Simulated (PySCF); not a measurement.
**InHF: polarizability calculation**

System: InHF, multiplicity 2.
Method: HF/TZP, UHF (PySCF 2.14.0).

The geometry comes from this level: PBE0-D4/def2-TZVP.

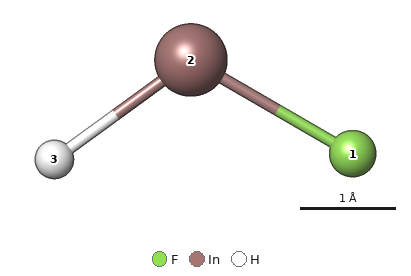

*The structure (ball-and-stick view, seen on its broad side; atoms are numbered from 1 in the order of the input). Sticks mark near contacts.*

Bond lengths as drawn: F–In 1.97 Å and H–In 1.78 Å.

The input (job.py)
```python
# [F][InH]
import numpy
from pyscf import gto
from pyscf.prop.polarizability import uhf

mol = gto.Mole()
mol.atom = '''
F      2.056778     1.869884     1.312037
In    -0.987382     0.671042    -0.462605
H     -1.090183    -2.663380    -0.874565
'''
mol.spin = 1
mol.basis = 'tzp'
mol.cart = True
mol.unit = 'bohr'
mol.max_memory = 1860
mol.verbose = 4
mol.build()

myscf = mol.UHF()
myscf.level_shift = 0.5
myscf.kernel()

energy = myscf.e_tot
print('Final energy', energy)
pol = uhf.Polarizability(myscf)
alpha = pol.polarizability()
print('isotropic polarizability %.4f bohr^3' % (numpy.trace(alpha) / 3))
alpha_w = pol.polarizability_with_freq(freq=0.0774)
beta = pol.hyper_polarizability()
```

Launch command:
```bash
OMP_NUM_THREADS=1 python job.py
```

Log
```
PySCF version 2.14.0

[INPUT] num. atoms = 3
[INPUT] num. electrons = 59
[INPUT] charge = 0
[INPUT] spin (= nelec alpha-beta = 2S) = 1
[INPUT] symmetry False subgroup None
[INPUT] Mole.unit = bohr
[INPUT] Cartesian GTO integrals (6d 10f)
[INPUT] Symbol           X                Y                Z      unit          X                Y                Z       unit  Magmom
[INPUT]  1 F      1.088400045522   0.989499999864   0.694300080284 AA    2.056778000000   1.869884000000   1.312037000000 Bohr   0.0
[INPUT]  2 In    -0.522500052873   0.355100133970  -0.244800023658 AA   -0.987382000000   0.671042000000  -0.462605000000 Bohr   0.0
[INPUT]  3 H     -0.576899999332  -1.409400000020  -0.462799867468 AA   -1.090183000000  -2.663380000000  -0.874565000000 Bohr   0.0

nuclear repulsion = 134.577506505405
number of shells = 40
number of NR pGTOs = 224
number of NR cGTOs = 140
basis = tzp
ecp = {}

******** <class 'pyscf.scf.uhf.UHF'> ********
method = UHF
initial guess = minao
damping factor = 0
level_shift factor = 0.5
DIIS = <class 'pyscf.scf.diis.CDIIS'>
diis_start_cycle = 1
diis_space = 8
diis_damp = 0
SCF conv_tol = 1e-09
SCF conv_tol_grad = None
SCF max_cycles = 50
direct_scf = True
direct_scf_tol = 1e-13
number electrons alpha = 30  beta = 29
Set gradient conv threshold to 3.16228e-05
init E= -5812.78456078193
  alpha nocc = 30  HOMO = -0.00761291469919279  LUMO = 0.277818825813411
  beta  nocc = 29  HOMO = -0.526237413774939  LUMO = -0.00761291469919279

WARN: HOMO -0.00761291469919279 >= LUMO -0.00761291469919279

cycle= 1 E= -5836.79877605801  delta_E=  -24  |g|= 1.06  |ddm|= 7.36
  alpha nocc = 30  HOMO = -0.284681975693361  LUMO = 0.526903504026577
  beta  nocc = 29  HOMO = -0.348814786574994  LUMO = 0.462374538103847
  HOMO = -0.284681975693  LUMO = 0.462374538104  gap/eV = 20.32844
cycle= 2 E= -5836.90167252816  delta_E= -0.103  |g|= 0.231  |ddm|=  1.6
  alpha nocc = 30  HOMO = -0.331461852698825  LUMO = 0.524342783056496
  beta  nocc = 29  HOMO = -0.437645027281924  LUMO = 0.470070716339379
  HOMO = -0.331461852699  LUMO = 0.470070716339  gap/eV = 21.81081
cycle= 3 E= -5836.91968113448  delta_E= -0.018  |g|= 0.0661  |ddm|= 0.316
  alpha nocc = 30  HOMO = -0.337487062973925  LUMO = 0.524599584110586
  beta  nocc = 29  HOMO = -0.440425976582663  LUMO = 0.476601963852413
  HOMO = -0.337487062974  LUMO = 0.476601963852  gap/eV = 22.15249
cycle= 4 E= -5836.92532900087  delta_E= -0.00565  |g|= 0.0444  |ddm|= 0.191
  alpha nocc = 30  HOMO = -0.344034333226399  LUMO = 0.526211696453068
  beta  nocc = 29  HOMO = -0.444913747659438  LUMO = 0.486184022819543
  HOMO = -0.344034333226  LUMO = 0.48618402282  gap/eV = 22.59139
cycle= 5 E= -5836.92935957605  delta_E= -0.00403  |g|= 0.0289  |ddm|= 0.232
  alpha nocc = 30  HOMO = -0.346779028767019  LUMO = 0.526780713204037
  beta  nocc = 29  HOMO = -0.447807958283795  LUMO = 0.489120584804411
  HOMO = -0.346779028767  LUMO = 0.489120584804  gap/eV = 22.74599
cycle= 6 E= -5836.93139061745  delta_E= -0.00203  |g|= 0.02  |ddm|= 0.166
  alpha nocc = 30  HOMO = -0.348351638424085  LUMO = 0.527150038675806
  beta  nocc = 29  HOMO = -0.449549307340618  LUMO = 0.490994896562471
  HOMO = -0.348351638424  LUMO = 0.490994896562  gap/eV = 22.83978
cycle= 7 E= -5836.93252957763  delta_E= -0.00114  |g|= 0.0144  |ddm|= 0.125
  alpha nocc = 30  HOMO = -0.348835529307099  LUMO = 0.52737277597218
  beta  nocc = 29  HOMO = -0.451779455922556  LUMO = 0.491219502679397
  HOMO = -0.348835529307  LUMO = 0.491219502679  gap/eV = 22.85906
cycle= 8 E= -5836.9331927991  delta_E= -0.000663  |g|= 0.0101  |ddm|= 0.0903
  alpha nocc = 30  HOMO = -0.34859979595047  LUMO = 0.527703465161457
  beta  nocc = 29  HOMO = -0.453955011890728  LUMO = 0.490766520455847
  HOMO = -0.34859979595  LUMO = 0.490766520456  gap/eV = 22.84032
cycle= 9 E= -5836.93359280292  delta_E= -0.0004  |g|= 0.00679  |ddm|= 0.073
  alpha nocc = 30  HOMO = -0.348312569430071  LUMO = 0.527987562417459
  beta  nocc = 29  HOMO = -0.454938891597793  LUMO = 0.490723331408673
  HOMO = -0.34831256943  LUMO = 0.490723331409  gap/eV = 22.83133
cycle= 10 E= -5836.93376380936  delta_E= -0.000171  |g|= 0.00469  |ddm|= 0.0471
  alpha nocc = 30  HOMO = -0.348177890748876  LUMO = 0.528136884369819
  beta  nocc = 29  HOMO = -0.455286764385608  LUMO = 0.490335428294
  HOMO = -0.348177890749  LUMO = 0.490335428294  gap/eV = 22.81711
cycle= 11 E= -5836.93383923071  delta_E= -7.54e-05  |g|= 0.00327  |ddm|= 0.0331
  alpha nocc = 30  HOMO = -0.348006002849849  LUMO = 0.528214332127764
  beta  nocc = 29  HOMO = -0.455475455649597  LUMO = 0.490325103219429
  HOMO = -0.34800600285  LUMO = 0.490325103219  gap/eV = 22.81215
cycle= 12 E= -5836.93386722874  delta_E= -2.8e-05  |g|= 0.00198  |ddm|= 0.0203
  alpha nocc = 30  HOMO = -0.348040692364789  LUMO = 0.528254748613768
  beta  nocc = 29  HOMO = -0.455545495255231  LUMO = 0.490306058464182
  HOMO = -0.348040692365  LUMO = 0.490306058464  gap/eV = 22.81258
cycle= 13 E= -5836.93387760389  delta_E= -1.04e-05  |g|= 0.0012  |ddm|= 0.0125
  alpha nocc = 30  HOMO = -0.348051681214695  LUMO = 0.528247222873123
  beta  nocc = 29  HOMO = -0.455543137590569  LUMO = 0.490273261154692
  HOMO = -0.348051681215  LUMO = 0.490273261155  gap/eV = 22.81198
cycle= 14 E= -5836.93388100765  delta_E= -3.4e-06  |g|= 0.000721  |ddm|= 0.00675
  alpha nocc = 30  HOMO = -0.348036046441843  LUMO = 0.528251316908761
  beta  nocc = 29  HOMO = -0.455490252139415  LUMO = 0.490251239376278
  HOMO = -0.348036046442  LUMO = 0.490251239376  gap/eV = 22.81096
cycle= 15 E= -5836.93388209537  delta_E= -1.09e-06  |g|= 0.000442  |ddm|= 0.0037
  alpha nocc = 30  HOMO = -0.348038483807788  LUMO = 0.528246484480281
  beta  nocc = 29  HOMO = -0.455468080162876  LUMO = 0.490251563719731
  HOMO = -0.348038483808  LUMO = 0.49025156372  gap/eV = 22.81103
cycle= 16 E= -5836.93388243284  delta_E= -3.37e-07  |g|= 0.000272  |ddm|= 0.0019
  alpha nocc = 30  HOMO = -0.348048022760103  LUMO = 0.52824153766091
  beta  nocc = 29  HOMO = -0.455455168800146  LUMO = 0.490257580599307
  HOMO = -0.34804802276  LUMO = 0.490257580599  gap/eV = 22.81146
cycle= 17 E= -5836.93388253969  delta_E= -1.07e-07  |g|= 0.000166  |ddm|= 0.000941
  alpha nocc = 30  HOMO = -0.348057250144775  LUMO = 0.528237628025696
  beta  nocc = 29  HOMO = -0.455450704680176  LUMO = 0.490266878623728
  HOMO = -0.348057250145  LUMO = 0.490266878624  gap/eV = 22.81196
cycle= 18 E= -5836.93388257868  delta_E= -3.9e-08  |g|= 9.55e-05  |ddm|= 0.000461
  alpha nocc = 30  HOMO = -0.348060737481283  LUMO = 0.52823673025771
  beta  nocc = 29  HOMO = -0.455451599724283  LUMO = 0.490271997006161
  HOMO = -0.348060737481  LUMO = 0.490271997006  gap/eV = 22.81220
cycle= 19 E= -5836.9338825927  delta_E= -1.4e-08  |g|= 5.31e-05  |ddm|= 0.000242
  alpha nocc = 30  HOMO = -0.348061910564233  LUMO = 0.52823683253296
  beta  nocc = 29  HOMO = -0.455458147875133  LUMO = 0.490272603257976
  HOMO = -0.348061910564  LUMO = 0.490272603258  gap/eV = 22.81224
cycle= 20 E= -5836.93388259797  delta_E= -5.27e-09  |g|= 3.18e-05  |ddm|= 0.000146
  alpha nocc = 30  HOMO = -0.348061733259729  LUMO = 0.528237175468396
  beta  nocc = 29  HOMO = -0.455460425392  LUMO = 0.490272892266241
  HOMO = -0.34806173326  LUMO = 0.490272892266  gap/eV = 22.81225
cycle= 21 E= -5836.9338826002  delta_E= -2.23e-09  |g|= 1.96e-05  |ddm|= 9.33e-05
  alpha nocc = 30  HOMO = -0.348061238336754  LUMO = 0.528237705260627
  beta  nocc = 29  HOMO = -0.455463002948723  LUMO = 0.490272947610765
  HOMO = -0.348061238337  LUMO = 0.490272947611  gap/eV = 22.81224
cycle= 22 E= -5836.93388260124  delta_E= -1.04e-09  |g|= 1.21e-05  |ddm|= 7.59e-05
  alpha nocc = 30  HOMO = -0.348061106001178  LUMO = 0.528237926853293
  beta  nocc = 29  HOMO = -0.455464485773215  LUMO = 0.49027281444368
  HOMO = -0.348061106001  LUMO = 0.490272814444  gap/eV = 22.81223
cycle= 23 E= -5836.93388260164  delta_E= -3.97e-10  |g|= 7.65e-06  |ddm|= 5.46e-05
  alpha nocc = 30  HOMO = -0.348060966014719  LUMO = 0.0282378227061637
  beta  nocc = 29  HOMO = -0.45546378993564  LUMO = -0.00972722351824862
  HOMO = -0.348060966015  LUMO = -0.00972722351825  gap/eV = 9.20653
```

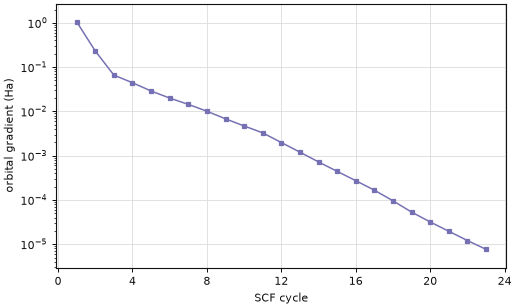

*Convergence of the self-consistent field: orbital gradient against the SCF cycle.*

The residual falls at every step.

```
Extra cycle  E= -5836.93388260184  delta_E= -2.08e-10  |g|= 5.01e-06  |ddm|= 2.95e-05
converged SCF energy = -5836.93388260184  <S^2> = 0.77045898  2S+1 = 2.0203554
Final energy -5836.933882601844
Isotropic polarizability 35.1524529006
Polarizability anisotropy 8.51060166934
isotropic polarizability 35.1525 bohr^3
```

Results in brief

| quantity | value |
| --- | --- |
| outcome | converged |
| total energy | −5836.933883 hartree |
| basis functions | 140 |
| ⟨S²⟩ | 0.770 |
| dipole moment | 3.25 D |
| hardware | 1 thread of Arm Neoverse V1, 24 GiB of memory available, shared host |
| wall time | 81 s |
| peak memory | 0.53 GiB |

Settings noted for this run: tied set to false; cart set to true; shift set to 0.5. Also noted for this run: the logged alpha LUMO, the gap or both are in doubt; no relativistic term for heavy atoms.
